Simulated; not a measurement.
**H₂Cl₂: single-point calculation**

The run: single-point calculation of H₂Cl₂, SMILES Cl.Cl. Method and program: BHLYP/pcseg-1, RKS, dispersion D4.

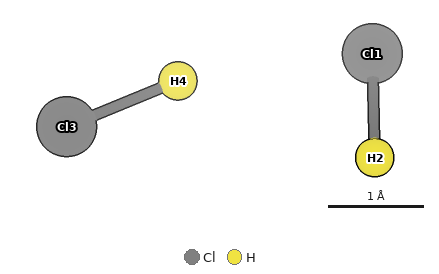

**Figure 1.** The structure (ball-and-stick view, seen at a tilt; atoms are numbered from 1 in the order of the input). Bond lengths as drawn: Cl–H 1.28 Å.

## Summary

- outcome: converged
- total energy: −921.561043 hartree
- SCF energy: −921.559022 hartree
- dispersion energy: −0.002022 hartree
- basis functions: 46
- SCF solution under orbital rotations: stable
- hardware: 1 thread of Intel Xeon @ 2.70GHz, 189 GiB of memory available, shared host
- wall time: 0.82 s
- peak memory: 0.094 GiB

## Input
```yaml
crystal:
  periodic: [false, false, false]
  atoms:
    - {symbol: Cl, position_ang: [-1.440180, -0.504300, 0.203120]}
    - {symbol: H, position_ang: [-1.395540, 0.401710, -0.696740]}
    - {symbol: Cl, position_ang: [1.784970, 0.269800, 0.108280]}
    - {symbol: H, position_ang: [0.599160, -0.183550, 0.306730]}
basis:
  gaussian:
    orbitals: pcseg-1.json
hamiltonian:
  xc: {name: BHLYP}
  dispersion: d4
```

Launch command:
```bash
dft run in.yaml --threads 1 --pin off --max-ram 2610MiB --events-out events.jsonl --progress --plain --runs-dir runs
```

## Log
```
Functional definition: BHLYP
  name "BHLYP"
  parameter a = 0.5
  exchange = (1 - a)*b88_x + a*exact_x
  correlation = lyp_c
441 factors; integrals over basis functions are off by at most 1.2e-3 eV
mean field evaluation 1: about -25076.3109 eV, gradient 1.2e1 eV
mean field evaluation 2: about -25076.6609 eV, gradient 7.3e0 eV
mean field evaluation 4: about -25076.8001 eV, gradient 4.8e-1 eV
mean field evaluation 8: about -25076.8983 eV, gradient 5.3e-3 eV
mean field -25076.89835241 eV, -921.5590167187 hartree, gradient 1.3e-5 eV, S^2 0.000000; 0 other end points of the search recorded, 0 dependent functions left out
reference -25076.89848376 eV, -921.5590215460 hartree; 18, 18 occupied and 28, 28 virtual orbitals, 441 factors
Total energy: -25076.95349834 eV, -921.5610432944 hartree
```
